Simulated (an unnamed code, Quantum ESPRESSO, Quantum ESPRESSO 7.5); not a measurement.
# Band edges of 1T-SiSe2, 1 layer under strain

How do the band edges of 1T-SiSe2, 1 layer move against the vacuum when the sheet is stretched?

Main program and level: Quantum ESPRESSO 7.5; plane-wave DFT, PBE, GBRV ultrasoft pseudopotentials (geometry by the unnamed code with PAW datasets; geometry under PBE).

## 1. The structure

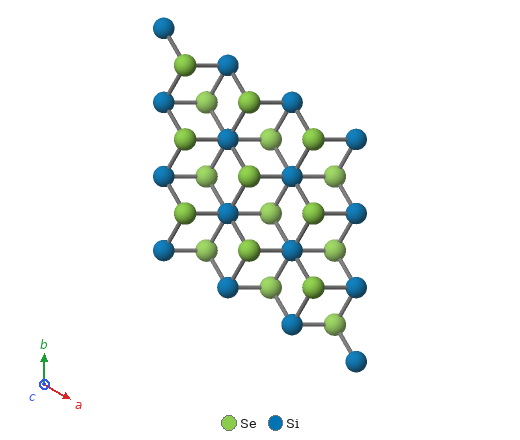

The starting structure, seen from above (selenium green, silicon blue). 3×3×1 cells are drawn. Some periodic images of atoms are drawn too.

The cell holds 3 atoms: 2 Se and 1 Si. Its edges and angles: a = 3.510 Å, b = 3.510 Å, c = 16.808 Å, α = 90.0°, β = 90.0°, γ = 120.0°. It derives from SiSe2. Vacuum lies along c.

This sheet is a model structure: its symmetry is held, and its stability is not tested here.

## 2. Geometry from the unnamed code

A relaxation in the unnamed code fixes the structure of this slab for the runs on it.

The input, input.yaml:

```yaml
crystal:
  lattice:
    - [3.51, 0.0, 0.0]
    - [-1.755, 3.0397491673, 0.0]
    - [0.0, 0.0, 16.8080497781]
  atoms:
    - { symbol: Se, position: [0.6666666667, 0.3333333333, 0.4462147661] }
    - { symbol: Si, position: [0.0, 0.0, 0.5] }
    - { symbol: Se, position: [0.3333333333, 0.6666666667, 0.5537852339] }
kpoints:
  mp_grid: { grid: [12, 12, 1] }
hamiltonian:
  xc: pbe
scf:
  occupations: { method: fermi_dirac, width: 0.05 }
  convergence: { dr2_threshold: 1.0e-08 }
efield:
  axis: 3
  dipole_correction: true
  ramp_position: 0.97
  ramp_width: 0.04
relax:
  f_tol: 0.01
  cell: { fix: [c, alpha, beta] }
output:
  write_potential: true
  write_density: true
  volumetric_format: npy
```

Launch:

```
> dft run input.yaml --threads 2 --pin off --max-ram 4096MiB --backend cpu --events-out ev --progress --plain --runs-dir out
```

Numbers of over 12 decimals in the logs are rounded to 6 here.

What it wrote:

```text
Warning: relax.cell: scf.convergence.dr2_threshold = 1e-8 eV is looser than the 3e-10 eV advised for a relaxation that steers and ends on the stress (1e-10 eV for each atom of the cell: 3). What an SCF threshold leaves in a stress goes as its square root, and in the free energy as the threshold itself, and one threshold admits the most on a small cell: [figures from the program's tests cut] Set scf.convergence.dr2_threshold to 3e-10 eV or tighter. The threshold is an SCF's pass mark: one that does not reach it within its budget of iterations ends unconverged, or closes short of it on a stop that the run arms, and scf.convergence.dr2_threshold's page says what that costs each kind of run
Engine: dft, aarch64-unknown-linux-gnu
Pseudopotentials: kind: paw
Pseudopotential: Se, paw, valence charge 16, recommended cutoff 420 eV (normal), Se.paw
Pseudopotential: Si, paw, valence charge 4, recommended cutoff 420 eV (normal), Si.paw
Functional definition: PBE
  parameter kappa = 0.804
  parameter beta = 0.066725
  exchange = pbe_x(kappa = kappa, mu = beta*pi^2/3)
  correlation = pbe_c(beta = beta)
Crystal: 3 atoms, lattice volume = 179.334 Å³
Basis set: ecut = 420 eV, 3471 PW (Γ), exchange–correlation on 48×48×240 points (8 copies of the dense FFT grid, shifted against one another)
Bands: 22, of which v1, the nominal top of the filled ones, is band 18 counted from 1 (17 counted from 0)
Symmetry: 6 space group operations
k-points: 19 of 144 (time reversal used)
Non-local potential: Se, projectors of the file, l = 0: 2, l = 1: 2, l = 2: 3, l = 3: 1
Non-local potential: Si, projectors of the file, l = 0: 2, l = 1: 2, l = 2: 2
PAW form: soft (Blöchl's): semilocal exchange-correlation on the pseudo side does not see the compensation charge
PAW one-centre angular grid: Se, 590 points (default); XC on 64 Gauss nodes
PAW one-centre angular grid: Si, 110 points (default); XC on 64 Gauss nodes
Initial density: superposition of atomic densities (neutral atoms: chi_scale 0, normalization atom), corrected by the library's trained network
Initial wavefunctions: pseudopotential atomic-orbital guess
Functional: x = pbe(κ = 0.804, μ = 0.219515), c = pbe(β = 0.066725)
SCF iter   1: F=—  HF=-11571.200720 eV  |F-HF|=—  |Δ(HF+E_count)|=         —  Δρ=2.86e-3  dr2=1.38e-2  ethr=1.77e-3  p=-0.000 e·Å  D=-2.82e-4 V/Å  ΔV_dip=0.00 eV  dr2_dipole=1.48e-7  V_vac-E_F(+/−)=4.49/4.48 eV  ⟨swp⟩=8.4  Hψ=2485  notcnv=0
efield: sawtooth ramp at fractional position 0.9700 (set: `efield.ramp_position`, or a place that a band, a saddle search or an elastic batch's reference lends), width 0.0400; the density the first Hamiltonian is built on has a dipole p = -0.000 e·Å; the dipole correction subtracts the counter field D = -2.82e-4 V/Å, which shifts the + side's vacuum level by +0.00 eV against the − side's; the planar-averaged density in the ramp window peaks in size at 2.2e-5 e/Å³
preconditioner: auto → none  [insulator: Δε(μ)=1.001 eV  Ē_g=11.479 eV  σ=0.050 eV  W_gap=1.00  n_scr=16 (ndim 8)  ℏωp=11.1 eV  f_vac=0.677  D(μ)=0.00/eV (n_scr^D=0)  ε∞_Penn≈1.9]
SCF iter   2: F=—  HF=-11571.198007 eV  |F-HF|=—  |Δ(HF+E_count)|=   2.71e-3  Δρ=1.21e-3  dr2=1.84e-3  ethr=3.82e-5  p=-0.000 e·Å  D=-9.33e-6 V/Å  ΔV_dip=0.00 eV  dr2_dipole=1.42e-7  V_vac-E_F(+/−)=4.46/4.46 eV  ⟨swp⟩=3.1  Hψ=858  notcnv=0
SCF iter   3: F=—  HF=-11571.199544 eV  |F-HF|=—  |Δ(HF+E_count)|=   1.54e-3  Δρ=4.44e-4  dr2=4.57e-4  ethr=5.11e-6  p=-0.000 e·Å  D=-3.80e-4 V/Å  ΔV_dip=0.01 eV  dr2_dipole=2.56e-6  V_vac-E_F(+/−)=4.54/4.53 eV  ⟨swp⟩=3.6  Hψ=819  notcnv=0
SCF iter   4: F=—  HF=-11571.199673 eV  |F-HF|=—  |Δ(HF+E_count)|=   1.30e-4  Δρ=1.34e-4  dr2=8.70e-5  ethr=1.27e-6  p=0.001 e·Å  D=8.08e-4 V/Å  ΔV_dip=-0.01 eV  dr2_dipole=1.43e-5  V_vac-E_F(+/−)=4.51/4.53 eV  ⟨swp⟩=2.3  Hψ=593  notcnv=0
SCF iter   5: F=—  HF=-11571.199732 eV  |F-HF|=—  |Δ(HF+E_count)|=   5.87e-5  Δρ=9.14e-5  dr2=1.02e-4  ethr=2.42e-7  p=-0.001 e·Å  D=-1.17e-3 V/Å  ΔV_dip=0.02 eV  dr2_dipole=2.83e-5  V_vac-E_F(+/−)=4.53/4.52 eV  ⟨swp⟩=3.4  Hψ=635  notcnv=0
SCF iter   6: F=—  HF=-11571.199717 eV  |F-HF|=—  |Δ(HF+E_count)|=   1.45e-5  Δρ=3.31e-5  dr2=5.32e-6  ethr=2.42e-7  p=0.000 e·Å  D=2.07e-4 V/Å  ΔV_dip=-0.00 eV  dr2_dipole=9.96e-7  V_vac-E_F(+/−)=4.53/4.53 eV  ⟨swp⟩=2.0  Hψ=486  notcnv=0
SCF iter   7: F=—  HF=-11571.199727 eV  |F-HF|=—  |Δ(HF+E_count)|=   9.85e-6  Δρ=9.10e-6  dr2=2.47e-7  ethr=1.48e-8  p=0.000 e·Å  D=1.99e-5 V/Å  ΔV_dip=-0.00 eV  dr2_dipole=1.98e-8  V_vac-E_F(+/−)=4.53/4.53 eV  ⟨swp⟩=2.2  Hψ=532  notcnv=0
SCF iter   8: F=—  HF=-11571.199727 eV  |F-HF|=—  |Δ(HF+E_count)|=   7.35e-8  Δρ=5.04e-6  dr2=7.22e-8  ethr=6.86e-10  p=-0.000 e·Å  D=-2.65e-6 V/Å  ΔV_dip=0.00 eV  dr2_dipole=7.47e-10  V_vac-E_F(+/−)=4.53/4.53 eV  ⟨swp⟩=3.0  Hψ=874  notcnv=0
SCF iter   9: F=—  HF=-11571.199727 eV  |F-HF|=—  |Δ(HF+E_count)|=   7.02e-8  Δρ=2.17e-6  dr2=1.44e-8  ethr=2.01e-10  p=-0.000 e·Å  D=-8.50e-6 V/Å  ΔV_dip=0.00 eV  dr2_dipole=1.35e-10  V_vac-E_F(+/−)=4.53/4.53 eV  ⟨swp⟩=2.0  Hψ=760  notcnv=0
SCF iter  10: F=-11571.199727 eV  HF=-11571.199727 eV  |F-HF|=5.37e-10  |Δ(HF+E_count)|=   1.51e-8  Δρ=3.30e-7  dr2=2.98e-10  ethr=2.78e-11  p=-0.000 e·Å  D=-1.12e-5 V/Å  ΔV_dip=0.00 eV  dr2_dipole=8.23e-13  V_vac-E_F(+/−)=4.53/4.53 eV  ⟨swp⟩=10.3  Hψ=2973  notcnv=0
SCF 1 converged in 10 iterations: F = -11571.199727 eV  dr2 = 2.98e-10
  greatest PAW one-centre occupation: 1.000 electrons in one spin orbital (limit 2), on the Se atom at site 0 (counted from 0), in its partial waves of l = 2
relax step   1: F+E_penalty+E_count = -11571.19972715 eV  Δ(F+E_penalty+E_count) = +0.000e0 eV  max|allowed force component| = 6.942e0 eV/Å  Δτ_max = 0.0000 Å  P = +13.685 GPa  Ω = 179.334 Å³  fix = [c, alpha, beta]  reactions: c +11.214 GPa  (10 SCF iters, accepted)
Crystal: 3 atoms, lattice volume = 184.032 Å³
Basis set: ecut = 420 eV, 3543 PW (Γ), exchange–correlation on 48×48×240 points (8 copies of the dense FFT grid, shifted against one another)
Initial density: handed on by an earlier stage of this run
Initial wavefunctions: those handed on with the density
iter 1 solved again at ethr=7.55e-4 eV; its pass at ethr=3.10e-3 eV (dr2=2.72e-1 eV) is discarded
SCF iter   1: F=—  HF=-11573.675108 eV  |F-HF|=—  |Δ(HF+E_count)|=         —  Δρ=8.48e-3  dr2=2.66e-1  ethr=7.55e-4  p=0.000 e·Å  D=9.84e-6 V/Å  ΔV_dip=-0.00 eV  dr2_dipole=3.78e-10  V_vac-E_F(+/−)=4.90/4.90 eV  ⟨swp⟩=1.6  Hψ=2795  notcnv=0
[...]
SCF 3 converged in 10 iterations: F = -11574.718008 eV  dr2 = 2.96e-10
relax step   3: F+E_penalty+E_count = -11574.71800802 eV  Δ(F+E_penalty+E_count) = -1.113e0 eV  max|allowed force component| = 1.763e0 eV/Å  Δτ_max = 0.1945 Å  P = +2.039 GPa  Ω = 182.770 Å³  energy of the carried Pulay correction = -1.482e-4 eV  fix = [c, alpha, beta]  reactions: c +4.000 GPa  (10 SCF iters, accepted)
[...]
relax step   4: F+E_penalty+E_count = -11574.91775929 eV  Δ(F+E_penalty+E_count) = -1.998e-1 eV  max|allowed force component| = 5.552e-1 eV/Å  Δτ_max = 0.1968 Å  P = +0.127 GPa  Ω = 173.034 Å³  energy of the carried Pulay correction = +2.792e-4 eV  fix = [c, alpha, beta]  reactions: c -1.530 GPa  (8 SCF iters, accepted)
[...]
relax step   5: F+E_penalty+E_count = -11574.96295578 eV  Δ(F+E_penalty+E_count) = -4.520e-2 eV  max|allowed force component| = 1.113e-1 eV/Å  Δτ_max = 0.0604 Å  P = +0.238 GPa  Ω = 178.384 Å³  energy of the carried Pulay correction = +4.146e-5 eV  fix = [c, alpha, beta]  reactions: c +0.288 GPa  (9 SCF iters, accepted)
[...]
relax step   6: F+E_penalty+E_count = -11574.96408550 eV  Δ(F+E_penalty+E_count) = -1.130e-3 eV  max|allowed force component| = 1.598e-2 eV/Å  Δτ_max = 0.0075 Å  P = -0.058 GPa  Ω = 179.409 Å³  energy of the carried Pulay correction = -3.287e-6 eV  fix = [c, alpha, beta]  reactions: c -0.039 GPa  (7 SCF iters, accepted)
[...]
relax step   7: F+E_penalty+E_count = -11574.96417055 eV  Δ(F+E_penalty+E_count) = -8.505e-5 eV  max|allowed force component| = 8.911e-4 eV/Å  Δτ_max = 0.0007 Å  P = +0.000 GPa  Ω = 179.124 Å³  energy of the carried Pulay correction = +9.135e-6 eV  fix = [c, alpha, beta]  reactions: c +0.005 GPa  (6 SCF iters, accepted)
Initial wavefunctions: pseudopotential atomic-orbital guess (no wavefunctions were taken with the density)
iter 1 solved again at ethr=4.80e-7 eV; its pass at ethr=3.10e-3 eV (dr2=1.73e-4 eV) is discarded
SCF iter   1: F=—  HF=-11574.964148 eV  |F-HF|=—  |Δ(HF+E_count)|=         —  Δρ=9.10e-7  dr2=9.54e-10  ethr=4.80e-7  p=-0.000 e·Å  D=-4.72e-6 V/Å  ΔV_dip=0.00 eV  dr2_dipole=1.81e-12  V_vac-E_F(+/−)=5.40/5.40 eV  ⟨swp⟩=4.4  Hψ=3478  notcnv=0
efield: sawtooth ramp at fractional position 0.9700 (set: `efield.ramp_position`, or a place that a band, a saddle search or an elastic batch's reference lends), width 0.0400; the density the first Hamiltonian is built on has a dipole p = -0.000 e·Å; the dipole correction subtracts the counter field D = -4.72e-6 V/Å, which shifts the + side's vacuum level by +0.00 eV against the − side's; the planar-averaged density in the ramp window peaks in size at 7.9e-6 e/Å³
eigensolver tolerance schedule: the retry pair's looser diagonalisation over-reported the residual by 181097.36 of it (diagonalisation noise at an unbounded share of the residual, at the tolerance the schedule requests for it); recorded, not acted on — ethr = c·dr2/N_el stays at c = 1.0e-1
preconditioner: auto → none  [insulator: Δε(μ)=0.492 eV  Ē_g=9.990 eV  σ=0.050 eV  W_gap=0.98  n_scr=16 (ndim 8)  ℏωp=11.1 eV  f_vac=0.624  D(μ)=0.02/eV (n_scr^D=0)  ε∞_Penn≈2.2]
SCF iter   2: F=—  HF=-11574.964163 eV  |F-HF|=—  |Δ(HF+E_count)|=   1.52e-5  Δρ=6.41e-7  dr2=1.44e-9  ethr=2.65e-12  p=-0.000 e·Å  D=-5.68e-6 V/Å  ΔV_dip=0.00 eV  dr2_dipole=1.95e-11  V_vac-E_F(+/−)=5.40/5.40 eV  ⟨swp⟩=14.2  Hψ=3542  notcnv=0
SCF iter   3: F=-11574.964163 eV  HF=-11574.964163 eV  |F-HF|=2.38e-10  |Δ(HF+E_count)|=  9.64e-11  Δρ=3.89e-7  dr2=3.98e-10  ethr=2.65e-12  p=-0.000 e·Å  D=-3.57e-6 V/Å  ΔV_dip=0.00 eV  dr2_dipole=7.12e-11  V_vac-E_F(+/−)=5.40/5.40 eV  ⟨swp⟩=6.1  Hψ=2294  notcnv=0
SCF 8 converged in 3 iterations: F = -11574.964163 eV  dr2 = 3.98e-10
relax step   8: F+E_penalty+E_count = -11574.96416332 eV  Δ(F+E_penalty+E_count) = +7.231e-6 eV  max|allowed force component| = 8.964e-4 eV/Å  Δτ_max = 0.0000 Å  P = -0.002 GPa  Ω = 179.124 Å³  fix = [c, alpha, beta]  reactions: c +0.002 GPa  stress off target by 4.71e-3 GPa on what of the cell is left free  SCF on the basis re-selected at this cell (its energy is not comparable with the rows above)  (3 SCF iters)
basis re-selected at this cell: Δ(F+E_penalty+E_count) = +7.231e-6 eV, ΔP = -0.002 GPa vs the last step (what re-selecting the basis moved, of the pressure what is left beyond the Pulay correction that the steps carried, after the strain that the cell walked since its last selection, with what the two solves' SCF thresholds leave and, on support functions, any second-order correction that the steps lacked; it is no m [...]
WARN: The output density's exchange-correlation potential varies sharply where the density is thin. Do not read a vacuum level from v_tot or v_xc, or from such a field of the output density. On a cell that repeats whose density bears no net charge and no dipole along the vacuum's axis use v_es (v_loc + v_h of the components); under efield.dipole_correction with no amplitude use v_es + v_field, which holds any externa [...]
SCF converged after 3 iterations
Free energy (F): -11574.964163 eV
Harris-Foulkes:  -11574.964163 eV  (|F-HF|=2.38e-10)
Internal energy: -11574.963838 eV  (E = F + TS)
E sigma→0 (E₀):  -11574.964000 eV
Entropy (-TS):   -0.000326 eV (-0.109 meV/atom)
Fermi energy:    -0.481570 eV
Dipole field:    D = -0.000016 V/Å  (p = -0.000015 e·Å, saw-weighted, corrected)
Work function:   Φ+ = 5.3961 eV   Φ− = 5.3958 eV
Levels:          The Fermi level and band energies are counted from a zero that moves with the ramp; work functions are not
--- Per-component energies (eV) ---
  E_band       = -1057.079995
  E_kinetic    = 279.835200
  E_local      = -20133.002561  (includes V_loc(G=0)·N_el)
  E_nonlocal   = -1167.896003
  E_hartree    = 9886.230138
  E_xc         = -264.388196
  E_vxc        = -244.255398  (∫ρ·V_xc dr)
  E_paw        = -4334.911057  (= ΣΔE_a)
  E_vpaw       = 435.779081  (= ΣTr[D̂ρ^β])
  E_aug_tail   = -0.001192  (compensation charges beyond the density's cutoff)
  E_efield     = 0.000000  (sawtooth field / dipole correction)
  E_vefield    = 0.000094  (∫n·V_field dr)
  E_ewald      = 4159.169833
  E_smearing   = -0.000326  (= −TS)
  E_closure    = -0.000000  (closes the sum)
  Σ components = -11574.964163   (vs F -11574.964163, Δ=0.00e0)
--- Forces (eV/Å), atoms counted from 1 ---
  atom   1  Se     0.00000000     0.00000000    -0.00087500
  atom   2  Si     0.00000000    -0.00000000    -0.00001940
  atom   3  Se    -0.00000000    -0.00000000     0.00089741
  max |Σ_I F_I| component: 3.01e-6 eV/Å
--- Stress (GPa, compression-positive) ---
       -0.004713       0.000000      -0.000000
       -0.000000      -0.004713       0.000000
       -0.000000       0.000000       0.002288
  P = ⅓ Tr σ = -0.0024 GPa (-0.024 kbar)
--- Band table (eV; the first three rows and the last of 19) ---
  k-point 0: bands = [... 14 lower, -1.2568, -1.2568, -1.0645, -1.0645, 1.4887, 2.7484, 3.5861, 3.5861]
  k-point 1: bands = [... 14 lower, -2.1079, -1.7336, -1.4049, -0.7985, 2.0231, 3.1214, 3.5985, 3.7559]
  k-point 2: bands = [... 14 lower, -2.3833, -2.3395, -2.0085, -0.7531, 1.9579, 3.3661, 4.2156, 4.5552]
  k-point 18: bands = [... 14 lower, -5.4613, -5.0348, -1.9582, -1.9582, 1.2925, 4.7640, 4.7640, 5.8026]
--- Relaxed structure (7 steps of the walk, 7 accepted, 1 SCFs on fresh bases) ---
  F+E_penalty+E_count = -11574.96416332 eV   max|allowed force component| = 8.964e-4 eV/Å   (the final SCF, on the basis selected at the relaxed cell)
  cell:  # Å, volume = 179.1241 Å³
    - [3.507947, -1.5194384056015704e-19, 0]
    - [-1.753974, 3.037971, 0]
    - [0, 0, 16.8080497781]
  atoms:
    - { symbol: Se, position: [0.666667, 0.333333, 0.414521] }
    - { symbol: Si, position: [0, 0, 0.500000] }
    - { symbol: Se, position: [0.333333, 0.666667, 0.585479] }
```

It took 21 s on 2 threads of Arm Neoverse V2, shared host; peak memory 0.4 GiB; 42 s of CPU time.

Relaxation path:

| step | energy less that of the first step (eV) | largest force component (eV/Å) | pressure (GPa) | volume (Å³) |
| --- | --- | --- | --- | --- |
| 1 | 0.0000 | 6.9424 | 13.69 | 179.33 |
| 2 | -2.4051 | 4.0197 | 6.21 | 184.03 |
| 3 | -3.5183 | 1.7633 | 2.04 | 182.77 |
| 4 | -3.7180 | 0.5552 | 0.13 | 173.03 |
| 5 | -3.7632 | 0.1113 | 0.24 | 178.38 |
| 6 | -3.7644 | 0.0160 | -0.06 | 179.41 |
| 7 | -3.7644 | 0.0009 | 0.00 | 179.12 |
| 8* | -3.7644 | 0.0009 | 0.00 | 179.12 |

Relaxation steps marked * repeat the geometry before them on a plane-wave basis chosen anew for their cell, so energy and pressure can jump there.

Forces are held to the 6 operations that the run works with; a distortion that breaks them can't arise in this run.

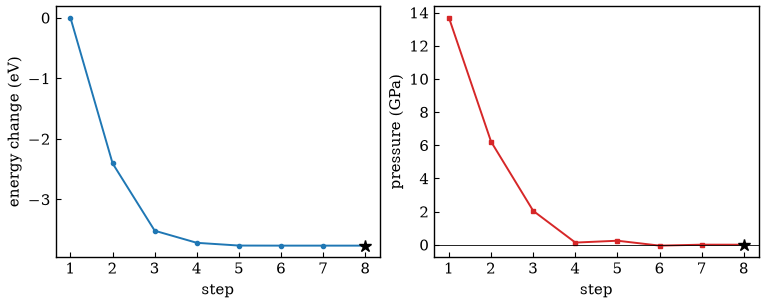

Energy and pressure along the relaxation. Stars mark steps on a basis chosen anew.

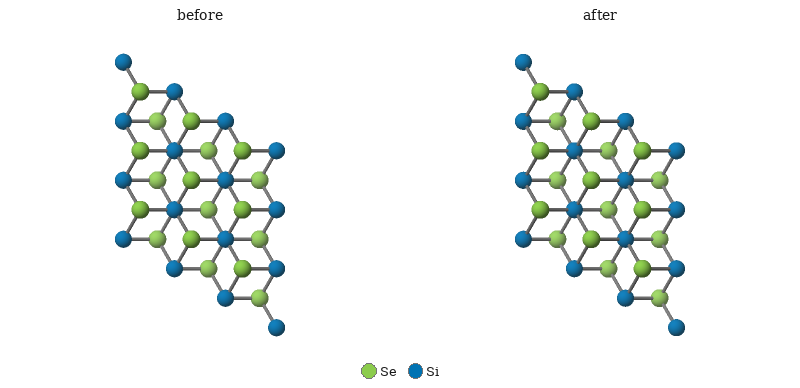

Before and after, at one scale.

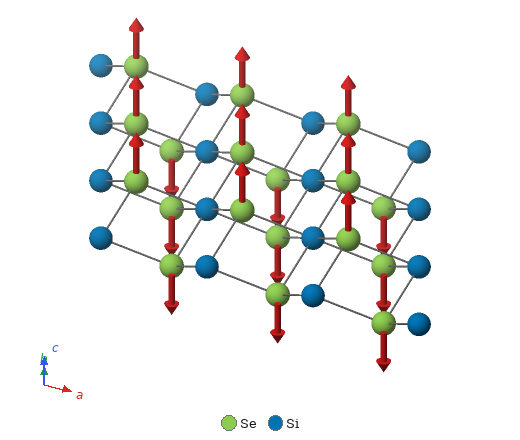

Displacements in the relaxation, exaggerated, measured against the changing cell; the longest in the cell stands for 0.53 Å. 3×3×1 cells are drawn. Some periodic images of atoms are drawn too.

| cell as run | before | after | change |
| --- | --- | --- | --- |
| a (Å) | 3.510 | 3.508 | -0.1 % |
| b (Å) | 3.510 | 3.508 | -0.1 % |

The atoms that moved most (Å, along periodic axes as changes of fractional coordinates times the final cell, across vacuum about the mean position):

| atom | dx | dy | dz | length |
| --- | --- | --- | --- | --- |
| Se1 | 0.000 | 0.000 | -0.533 | 0.533 |
| Se3 | 0.000 | 0.000 | 0.533 | 0.533 |

Final coordinates:

```xyz
3
Lattice="3.5079 0.0000 0.0000 -1.7540 3.0380 0.0000 0.0000 0.0000 16.8080" Properties=species:S:1:pos:R:3
Se    1.7540    1.0127    6.9673
Si    0.0000    0.0000    8.4040
Se    0.0000    2.0253    9.8408
```

Numbers from this step:

* free energy: -11574.9642 eV
* energy at zero smearing: -11574.9640 eV
* Fermi energy: -0.4816 eV
* gap by band count: 0.4924 eV
* symmetry operations: 6
* dipole along the normal: -1.54e-5 e·Å
* vacuum level at the upper face over a Fermi level inside the gap: 5.396 eV
* vacuum level at the lower face over a Fermi level inside the gap: 5.396 eV

(Continued in part 2 of 2.)

[Logs are printed without paths, hosts, clocks, repeated set-up lines and the standing remarks that a program may print on its own settings, such as how far it seeks lower states.]

[Hosts, paths, dates, database ids (printed as entryN), source tags and the programs' standing remarks are cut or masked in the printed files.]

[Maps of the electrostatic potential energy from the unnamed code leave out the sawtooth potential of an applied field or a dipole correction, so their vacuum need not be flat; planar profiles and work functions include it.]
